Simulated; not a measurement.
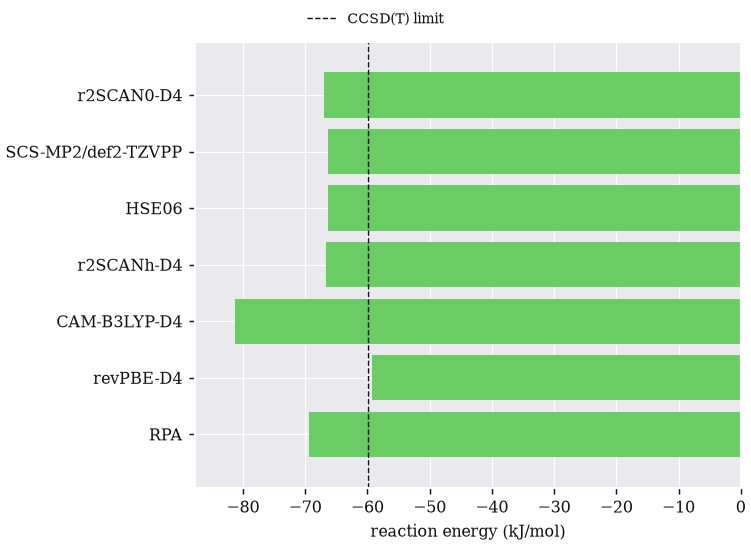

Electronic reaction energy of CH₃BFI (FCBI) + H₂O (O) → CH₄BFO (OBCF) + HI (I) (SMILES in brackets) at several levels (functionals in def2-TZVPP unless a basis is named), isolated molecules at PBE0-D4 triple-zeta geometries, minima by their frequencies, no zero-point or thermal terms. The line is frozen-core CCSD(T) at the basis limit (MP2 extrapolated from triple and quadruple zeta, plus CCSD(T) less MP2 in a smaller set). RPA holds a correlation term that converges slowly with the basis, so part of the distance to the limit is basis error. No dispersion term is added to HSE06. The distance of SCS-MP2/def2-TZVPP to the limit includes basis error. Core potentials past Kr. The limit lies 7.4 kJ/mol from CCSD(T)/def2-TZVPP, so the line itself is uncertain by a part of that.

Which level comes closest to the line (CCSD(T) limit), and which misses most?

Closest revPBE-D4 (−59.3 kJ/mol), against −59.9 kJ/mol; farthest CAM-B3LYP-D4 (−81.2 kJ/mol).

What range do the values span, the line included?

From −81.2 kJ/mol (CAM-B3LYP-D4) to −59.3 kJ/mol (revPBE-D4).

Note: outer-core shells are correlated without core-valence functions, which makes the correlated values less sure; spin-orbit coupling is left out, and with I it can shift these values; one conformer of each flexible molecule.
